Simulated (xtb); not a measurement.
**CH5NOSi (SMILES C1N[SiH2]O1): GFN1-xTB**

What is the vertical singlet–triplet gap of CH5NOSi at GFN1-xTB? 

The calculation is run with xtb 6.7.1.

18 further runs of the same task are left out: 18 set aside as unsound or not needed.

**1. The molecule**

CH5NOSi: 9 atoms, total charge 0, spin state singlet. As SMILES, `C1N[SiH2]O1`. Geometry: relaxed at PBE0-D4/def2-TZVP.

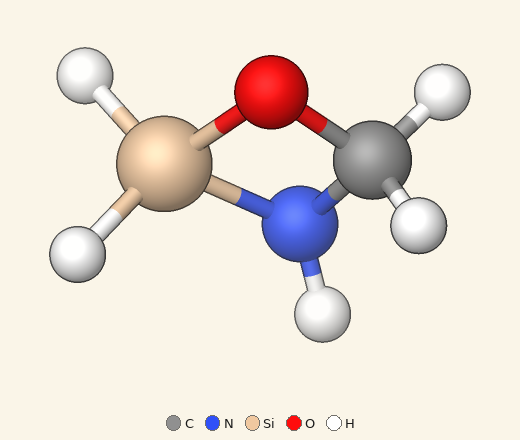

Viewed from a chosen angle; carbon grey, nitrogen blue, silicon light orange, oxygen red, hydrogen white.

**2. Energy and gradient at GFN1-xTB**

Input file geom.xyz:

```xyz
9

C     -0.80080000     0.72960000     0.12170000
N     -0.09080000     0.03900000    -0.96120000
Si     0.72720000    -0.86710000     0.25950000
O     -0.32080000    -0.02370000     1.24610000
H     -1.88970000     0.63070000     0.05390000
H     -0.53160000     1.78850000     0.22060000
H      0.28730000     0.59180000    -1.71130000
H      2.17620000    -0.59660000     0.48080000
H      0.53150000    -2.33850000     0.27290000
```

Launch:

```sh
$ xtb geom.xyz --gfn 1 --grad --json --parallel 1 > run.log
```

Output:

```text
* xtb version 6.7.1
[...]
          :  # basis functions                  32          :
[...]
          :  # electrons                        24          :
[...]
          :  Hamiltonian                  GFN1-xTB          :
[...]
          :  net charge                          0          :
          :  unpaired electrons                  0          :
[...]
   *** convergence criteria satisfied after 10 iterations ***
[...]
         ::                     SUMMARY                     ::
         :::::::::::::::::::::::::::::::::::::::::::::::::::::
         :: total energy             -14.627706180331 Eh    ::
         :: gradient norm              0.040996298752 Eh/a0 ::
         :: HOMO-LUMO gap              5.600161927089 eV    ::
         ::.................................................::
         :: SCC energy               -14.735273027485 Eh    ::
         :: -> electrostatic           0.058729761851 Eh    ::
         :: repulsion energy           0.110037109086 Eh    ::
         :: dispersion energy         -0.002470261932 Eh    ::
         :: halogen bond corr.         0.000000000000 Eh    ::
         :: add. restraining           0.000000000000 Eh    ::
         :: total charge               0.000000000000 e     ::
         :::::::::::::::::::::::::::::::::::::::::::::::::::::
[...]
        12        2.0000           -0.4008495             -10.9077 (HOMO)
        13                         -0.1950473              -5.3075 (LUMO)
[...]
     #   Z sym  total        # sym  WBO       # sym  WBO       # sym  WBO
 ---------------------------------------------------------------------------
     1   6 C    3.894 --     6 H    0.981     5 H    0.979     2 N    0.952
                             4 O    0.896
     2   7 N    3.180 --     3 Si   1.217     1 C    0.952     7 H    0.926
     3  14 Si   4.445 --     4 O    1.250     2 N    1.217     9 H    0.937
                             8 H    0.934
     4   8 O    2.233 --     3 Si   1.250     1 C    0.896
     5   1 H    1.025 --     1 C    0.979
     6   1 H    1.015 --     1 C    0.981
     7   1 H    0.961 --     2 N    0.926
     8   1 H    0.995 --     3 Si   0.934
     9   1 H    0.995 --     3 Si   0.937
 ---------------------------------------------------------------------------
[...]
          | TOTAL ENERGY              -14.627706180331 Eh   |
          | GRADIENT NORM               0.040996298752 Eh/α |
          | HOMO-LUMO GAP               5.600161927089 eV   |
           -------------------------------------------------
[...]
```

Standard error:

```text
normal termination of xtb
```

Wall time 0.055 s (1 thread of Intel Xeon Platinum 8259CL at 2.50GHz (Skylake/Cascade Lake), shared host).

**3. The triplet**

Input file detailed.inp:

```
$chrg 0
$spin 2
$end
```

Input file input.xyz:

```xyz
9

C     -0.80080     0.72960     0.12170
N     -0.09080     0.03900    -0.96120
Si     0.72720    -0.86710     0.25950
O     -0.32080    -0.02370     1.24610
H     -1.88970     0.63070     0.05390
H     -0.53160     1.78850     0.22060
H      0.28730     0.59180    -1.71130
H      2.17620    -0.59660     0.48080
H      0.53150    -2.33850     0.27290
```

Launch:

```sh
$ xtb input.xyz --json --input detailed.inp --gfn1 --grad | tee xtb.out
```

Output, shortened:

```text
* xtb version 6.7.1
[...]
[WARNING] Please study the warnings concerning your input carefully
-1- prog_main_parseArguments: The use of '--gfn1' is discouraged, please use '--gfn 1' next time
########################################################################
[...]
          :  # basis functions                  32          :
[...]
          :  # electrons                        24          :
[...]
          :  Hamiltonian                  GFN1-xTB          :
[...]
          :  net charge                          0          :
          :  unpaired electrons                  2          :
[...]
   *** convergence criteria satisfied after 14 iterations ***
[...]
         ::                     SUMMARY                     ::
         :::::::::::::::::::::::::::::::::::::::::::::::::::::
         :: total energy             -14.396002284023 Eh    ::
         :: gradient norm              0.130242573422 Eh/a0 ::
         :: HOMO-LUMO gap              0.666499861160 eV    ::
         ::.................................................::
         :: SCC energy               -14.503569131177 Eh    ::
         :: -> electrostatic           0.050990469424 Eh    ::
         :: repulsion energy           0.110037109086 Eh    ::
         :: dispersion energy         -0.002470261932 Eh    ::
         :: halogen bond corr.         0.000000000000 Eh    ::
         :: add. restraining           0.000000000000 Eh    ::
         :: total charge              -0.000000000000 e     ::
         :::::::::::::::::::::::::::::::::::::::::::::::::::::
[...]
        13        1.0000           -0.1806697              -4.9163 (HOMO)
        14        0.0000           -0.1561763              -4.2498 (LUMO)
[...]
          | TOTAL ENERGY              -14.396002284023 Eh   |
          | GRADIENT NORM               0.130242573422 Eh/α |
          | HOMO-LUMO GAP               0.666499861160 eV   |
           -------------------------------------------------
[...]
```

Standard error:

```text
normal termination of xtb
```

Wall time 0.055 s (1 thread of Intel Xeon Platinum 8259CL at 2.50GHz (Skylake/Cascade Lake), shared host).

**4. Summary of results**

At GFN1-xTB:

| quantity | value |
| --- | --- |
| singlet: total energy | -14.62771 Eh |
| singlet: dipole moment | 2.61 D |
| singlet: HOMO energy | -10.91 eV |
| singlet: LUMO energy | -5.31 eV |
| singlet: HOMO–LUMO gap | 5.60 eV |
| singlet: dispersion energy | -6.49 kJ/mol |
| singlet: largest force on an atom | 1.552 eV/Å |
| triplet: total energy | -14.39600 Eh |
| triplet: dipole moment | 5.76 D |
| triplet: HOMO energy (partly filled) | -4.92 eV |
| triplet: LUMO energy | -4.25 eV |
| triplet: dispersion energy | -6.49 kJ/mol |
| triplet: largest force on an atom | 5.807 eV/Å |
| vertical energy of the triplet above the singlet | 6.305 eV |

The method runs without spin polarisation, so open shells lack the exchange term that lowers high spin: such gaps come out too high and can have the wrong sign. The largest force (singlet) is 1.55 eV/Å: the shape isn't a stationary point for this species at this level. At this shape the triplet lies 6.30 eV (608 kJ/mol) above the singlet.
